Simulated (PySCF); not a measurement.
# thietane 1-oxide (C3H6OS): a tour of settings, part 2 of 2

PySCF 2.14.0. Atoms count from 0.

## 6. NMR shieldings: WP04/def2-SVPD

What the job is given:

```
{"job": {"kind": "nmr", "xc": "WP04", "basis": "def2-SVPD", "pop": false, "scf": {"conv": 1e-11, "damp": 0.3}}, "charge": 0, "multiplicity": 1}
O      2.171524    -1.272708     0.085809
S      1.115558    -0.719584    -0.755050
C     -0.544447    -0.993248     0.058657
C     -0.846770     0.501393     0.020954
C      0.603605     0.956350    -0.104783
H     -0.377199    -1.376256     1.061314
H     -1.217227    -1.645410    -0.489925
H     -1.375579     0.886699     0.893437
H     -1.416911     0.762086    -0.870521
H      1.090278     1.119126     0.852561
H      0.802592     1.784224    -0.778417
```

Method: GIAO WP04/def2-SVPD NMR shielding, non-relativistic, gas phase.

The program printed:

```text
damping 0.30 in the first 6 cycles
final grid: 88816 points
cycle   1  E = -599.1020352903  dE =  8.311e-01  |g| = 1.102e+00  |ddm| = 5.181e+00
cycle   2  E = -598.7621482976  dE =  3.399e-01  |g| = 1.688e+00  |ddm| = 2.739e+00
cycle   3  E = -598.5753695988  dE =  1.868e-01  |g| = 1.921e+00  |ddm| = 3.236e+00
cycle   4  E = -595.7556457159  dE =  2.820e+00  |g| = 3.621e+00  |ddm| = 6.040e+00
cycle   5  E = -591.7088990898  dE =  4.047e+00  |g| = 4.881e+00  |ddm| = 7.751e+00
cycle   6  E = -561.6619820431  dE =  3.005e+01  |g| = 8.099e+00  |ddm| = 2.615e+01
cycle   7  E = -472.1051297919  dE =  8.956e+01  |g| = 1.825e+01  |ddm| = 4.579e+01
cycle   8  E = -531.9653469756  dE = -5.986e+01  |g| = 1.147e+01  |ddm| = 4.509e+01
cycle   9  E = -583.6145400104  dE = -5.165e+01  |g| = 6.164e+00  |ddm| = 2.575e+01
cycle  10  E = -599.0364892242  dE = -1.542e+01  |g| = 1.061e+00  |ddm| = 2.152e+01
cycle  11  E = -598.3091301457  dE =  7.274e-01  |g| = 2.134e+00  |ddm| = 4.263e+00
cycle  12  E = -599.3287997447  dE = -1.020e+00  |g| = 3.422e-01  |ddm| = 2.493e+00
cycle  13  E = -599.3480922041  dE = -1.929e-02  |g| = 1.949e-01  |ddm| = 6.419e-01
cycle  14  E = -599.3555367169  dE = -7.445e-03  |g| = 4.723e-02  |ddm| = 2.529e-01
cycle  15  E = -599.3559557369  dE = -4.190e-04  |g| = 1.841e-02  |ddm| = 7.573e-02
cycle  16  E = -599.3560448699  dE = -8.913e-05  |g| = 2.440e-03  |ddm| = 2.842e-02
cycle  17  E = -599.3560464964  dE = -1.626e-06  |g| = 5.506e-04  |ddm| = 5.225e-03
cycle  18  E = -599.3560465688  dE = -7.243e-08  |g| = 1.780e-04  |ddm| = 1.355e-03
cycle  19  E = -599.3560465769  dE = -8.119e-09  |g| = 3.434e-05  |ddm| = 3.714e-04
cycle  20  E = -599.3560465772  dE = -3.035e-10  |g| = 8.931e-06  |ddm| = 8.479e-05
cycle  21  E = -599.3560465773  dE = -2.069e-11  |g| = 2.781e-06  |ddm| = 2.090e-05
cycle  22  E = -599.3560465773  dE = -1.137e-12  |g| = 5.309e-07  |ddm| = 5.682e-06
converged SCF energy = -599.3560465773

GIAO shielding tensors (ppm)
atom      isotropic    diamagn.    paramagn.     s11        s22        s33       span
  0 O      221.050     391.603    -170.553     26.729    212.022    424.400    397.671
  1 S      219.344    1049.088    -829.745     60.153    175.507    422.372    362.219
  2 C      130.571     228.712     -98.141     93.622    120.977    177.113     83.491
  3 C      169.757     226.672     -56.915    155.411    171.094    182.765     27.354
  4 C      130.625     228.702     -98.077     93.768    120.936    177.171     83.403
  5 H       29.082      26.845       2.238     27.338     27.773     32.136      4.798
  6 H       28.989      31.549      -2.560     26.712     27.635     32.618      5.906
  7 H       29.898      28.335       1.564     26.601     26.877     36.217      9.617
  8 H       29.953      25.889       4.065     27.427     28.047     34.386      6.959
  9 H       29.083      26.849       2.234     27.332     27.775     32.141      4.809
 10 H       28.993      31.538      -2.544     26.715     27.636     32.629      5.914
```

It took 18 s on 1 thread of Arm Neoverse V1, shared host; peak memory 0.72 GiB.

This run: σ C2 130.6, C3 169.8, O0 221.1, S1 219, H6 28.99, H5 29.08 ppm (means over like atoms).

## 7. Side by side: NMR shifts

Shifts (ppm), means over like atoms, with basis size and wall time:

```csv
run,C2,C3,H6,H5,H7,H8,O0,functions,time
PBE0/pcSseg-1,58.5,13.3,3.38,2.97,2.37,2.14,137.1,122,8.8 s
WP04/def2-SVPD,54.3,15.1,3.17,3.08,2.26,2.21,106.6,158,18 s
```

## 8. Side by side: electronic excitations

Excitations and ground-state properties, with basis size and wall time:

```csv
run,lowest singlet (eV),brightest (eV),f,gap (eV),α (Å³),μ (D),functions,time
PBE0/def2-SVPD,5.28,6.78,0.052,6.76,8.64,4.05,158,12 s
mPW1PW91/def2-SVPD in dimethylsulfoxide,5.51,6.50,0.036,7.00,11.67,5.55,158,12 s
```

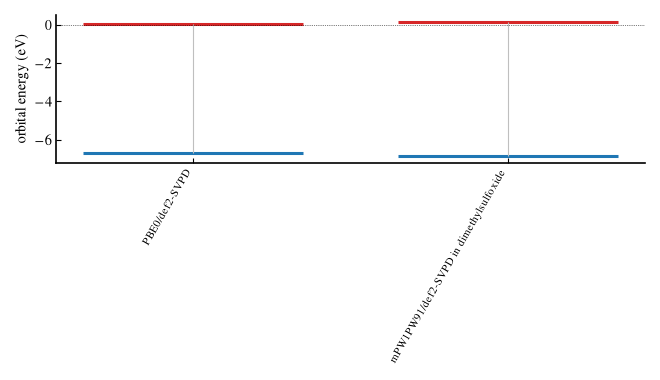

HOMO (blue) and LUMO (red) run by run.

## 9. Summary of results

This closing draws on all 2 parts.

```
                                                               quantity                        value
¹³C shifts against TMS (PBE0/pcSseg-1, means over atoms taken as alike)               58.5, 13.3 ppm
 ¹H shifts against TMS (PBE0/pcSseg-1, means over atoms taken as alike)   3.38, 2.97, 2.37, 2.14 ppm
                                 ¹⁷O shifts against H2O (PBE0/pcSseg-1)                    137.1 ppm
                                 ³³S shifts against CS2 (PBE0/pcSseg-1)                      354 ppm
                                        lowest singlet (PBE0/def2-SVPD)  5.28 eV (235 nm), f = 0.023
                               brightest single state of those computed  state 6, 6.78 eV, f = 0.052
                                                         lowest triplet                      4.50 eV
                           largest coupling of the table (PBE0/cc-pVDZ)      ¹J(C,H) C2–H5, 152.1 Hz
                                               range of the shift of O0           106.6 to 137.1 ppm
                                            range of the lowest singlet              5.28 to 5.51 eV
```

Single values in the summary come from the first run of each kind that ended normally (PBE0/pcSseg-1; PBE0/def2-SVPD; PBE0/cc-pVDZ), which need not be the best level. At PBE0/pcSseg-1: The largest span, 520 ppm, is at O0, where the paramagnetic term is -196 ppm. The first singlet state (HOMO→LUMO 0.97) lies at 5.28 eV and is weak; of the 6 states computed, the strongest absorption comes from state 6 at 6.78 eV (the last computed, so partners may be missing). The lowest triplet lies 0.78 eV below the lowest singlet (triplets in Tamm-Dancoff, singlets in full TDDFT). States above −ε(HOMO) lie where TDDFT describes them poorly and they hang on the basis; the brightest is among them. Of the pairs tabulated at PBE0/cc-pVDZ, C2–H5 (mean over like pairs) couples most strongly (152.1 Hz; Fermi contact 151.0 Hz). Couplings across rotatable bonds belong to this one conformer; where others are populated, the observed values are averages. Among the atoms with a shift in every run: Across the 2 runs the shift of O0 moves most, between 106.6 (WP04/def2-SVPD) and 137.1 ppm (PBE0/pcSseg-1). The lowest singlet runs from 5.28 eV (PBE0/def2-SVPD) to 5.51 eV (mPW1PW91/def2-SVPD in dimethylsulfoxide), while the orbital gap spans 6.76 to 7.00 eV. The lowest state need not be the same one in every run. The runs solved for a few states only, so the brightest column depends on that window. Couplings from bases without tight functions are rough.
